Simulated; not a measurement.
**Frequency calculation of CH3AlF2O**

- system: CH3AlF2O
- method: HF/6-31G*, RHF

The geometry was optimised with HF/6-31G*. Figures and captions count atoms from 1; the log counts them from 0 in places.

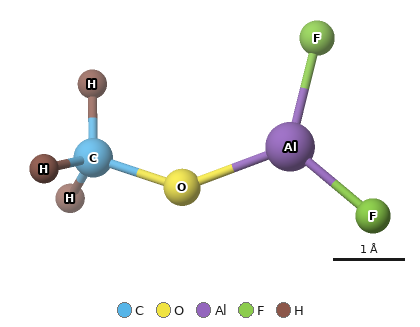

**Figure 1.** The structure (ball-and-stick view, seen at a tilt). Sticks mark near contacts. Bond lengths as drawn: Al–F 1.62 to 1.63 Å, Al–O 1.66 Å, C–H 1.08 to 1.09 Å and C–O 1.39 Å.

Input file
```yaml
crystal:
  periodic: [false, false, false]
  atoms:
    - symbol: C
      position_ang: [-0.241620, 0.910760, 0.891288]
    - symbol: O
      position_ang: [-0.418311, -0.288246, 0.203339]
    - symbol: Al
      position_ang: [0.236375, -1.160510, -1.046514]
    - symbol: F
      position_ang: [-0.401112, -2.596131, -1.462574]
    - symbol: F
      position_ang: [1.520757, -0.625803, -1.893343]
    - symbol: H
      position_ang: [0.593908, 1.483486, 0.500388]
    - symbol: H
      position_ang: [-0.058572, 0.706461, 1.939841]
    - symbol: H
      position_ang: [-1.139225, 1.512981, 0.811675]
basis:
  gaussian: {orbitals: "6-31G*"}
hamiltonian: {xc: hf}
phonons: {temperatures: {t_min: 298.15, t_max: 298.15, t_step: 1}}
```

Machine: 1 thread of AMD EPYC (Zen 5), 16 GiB of memory available, shared host.

Run as:
```bash
dft run run.yaml --threads 1 --pin off --max-ram 3480MiB --events-out events.jsonl --progress --plain --runs-dir runs
```

What the program printed
```
Functional definition: HF
  name "HF"
  exchange = exact_x
  correlation = 0
839 factors; integrals over basis functions are off by at most 3.9e-4 eV
mean field evaluation 1: about -15110.9880 eV, gradient 4.6e1 eV
mean field evaluation 2: about -15111.0448 eV, gradient 4.6e1 eV
mean field evaluation 4: about -15114.7016 eV, gradient 2.3e0 eV
mean field evaluation 8: about -15114.7227 eV, gradient 2.1e-1 eV
mean field -15114.72291898 eV, -555.4558221454 hartree, gradient 2.3e-5 eV, S^2 0.000000; 0 other end points of the search recorded, 0 dependent functions left out
the calculation of the forces begins
reference -15114.72291898 eV, -555.4558221454 hartree; 24, 24 occupied and 61, 61 virtual orbitals, 839 factors
these checks for a lower state are left out or cut short: stability, starts, cluster_reference, orbital_swaps, neighbouring_geometries, increment
839 factors; integrals over basis functions are off by at most 3.9e-4 eV
mean field evaluation 16: about -15114.7227 eV, gradient 1.9e-4 eV
mean field -15114.72271676 eV, -555.4558147140 hartree, gradient 1.4e-6 eV, S^2 0.000000; 0 other end points of the search recorded, 0 dependent functions left out
[... from here on the field's lines of each further geometry are left out, up to the last ...]
the calculation of the forces begins
reference -15114.72289930 eV, -555.4558214222 hartree; 24, 24 occupied and 61, 61 virtual orbitals, 839 factors
these checks for a lower state are left out or cut short: stability, starts, cluster_reference, orbital_swaps, neighbouring_geometries, increment
839 factors; integrals over basis functions are off by at most 3.9e-4 eV
mean field -15114.72289929 eV, -555.4558214216 hartree, gradient 1.1e-6 eV, S^2 0.000000; 0 other end points of the search recorded, 0 dependent functions left out
the calculation of the forces begins
reference -15114.72289929 eV, -555.4558214216 hartree; 24, 24 occupied and 61, 61 virtual orbitals, 839 factors
Total energy: -15114.72291898 eV, -555.4558221454 hartree
Atom 0 at    -0.241620     0.910760     0.891288 Å, force    -0.000558     0.000863     0.001075 eV/Å
Atom 1 at    -0.418311    -0.288246     0.203339 Å, force     0.000177    -0.000182    -0.000224 eV/Å
Atom 2 at     0.236375    -1.160510    -1.046514 Å, force     0.000032    -0.000200    -0.000184 eV/Å
Atom 3 at    -0.401112    -2.596131    -1.462574 Å, force     0.000008     0.000024     0.000010 eV/Å
Atom 4 at     1.520757    -0.625803    -1.893343 Å, force     0.000198    -0.000133    -0.000289 eV/Å
Atom 5 at     0.593908     1.483486     0.500388 Å, force     0.000056    -0.000307    -0.000254 eV/Å
Atom 6 at    -0.058572     0.706461     1.939841 Å, force    -0.000011    -0.000013    -0.000132 eV/Å
Atom 7 at    -1.139225     1.512981     0.811675 Å, force     0.000099    -0.000051    -0.000002 eV/Å
Dipole moment:    -0.002093     0.384130     0.276567 e Å
Vibrations: 54.45 91.09 97.21 262.82 308.46 320.46 664.46 934.00 1011.14 1292.27 1308.70 1342.29 1646.76 1655.62 1661.45 3200.29 3262.52 3276.44 cm⁻¹, zero-point energy 1.388030 eV
```

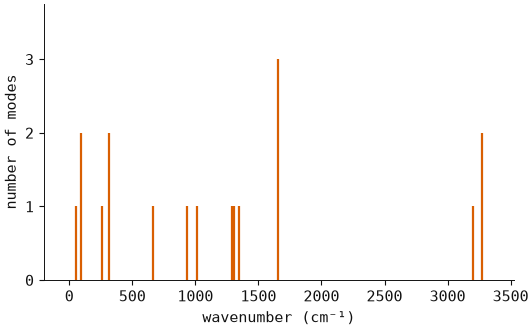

**Figure 2.** Harmonic vibrational wavenumbers from the force constants; neighbouring modes closer than 15 cm⁻¹ are counted in one stick. 18 modes from 54 to 3276 cm⁻¹, none imaginary.

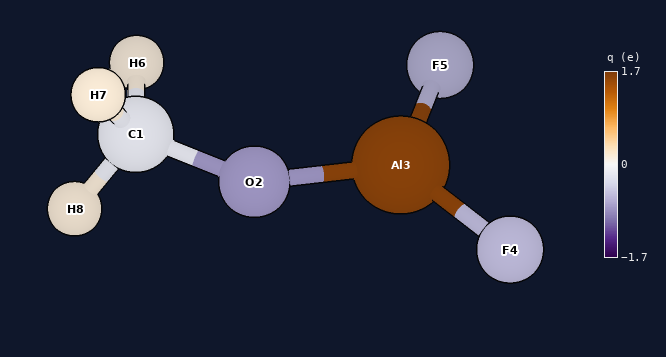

**Figure 3.** Mulliken charges, as the colour of each atom (ball-and-stick view, seen at a tilt; atoms are numbered from 1 in the order of the input; Mulliken charges depend strongly on the basis). By element: C −0.14, O −0.78, Al +1.59, F −0.57 and H +0.15 to +0.16 e.

Key numbers

```csv
quantity,value
outcome,converged
total energy,−555.455822 hartree
basis functions,85
largest force,0.001 eV/Å
zero-point energy,0.051009 hartree
dipole moment,2.27 D
"wavenumbers, lowest and highest",54 and 3276 cm⁻¹
wall time,30 s
peak memory,0.16 GiB
```
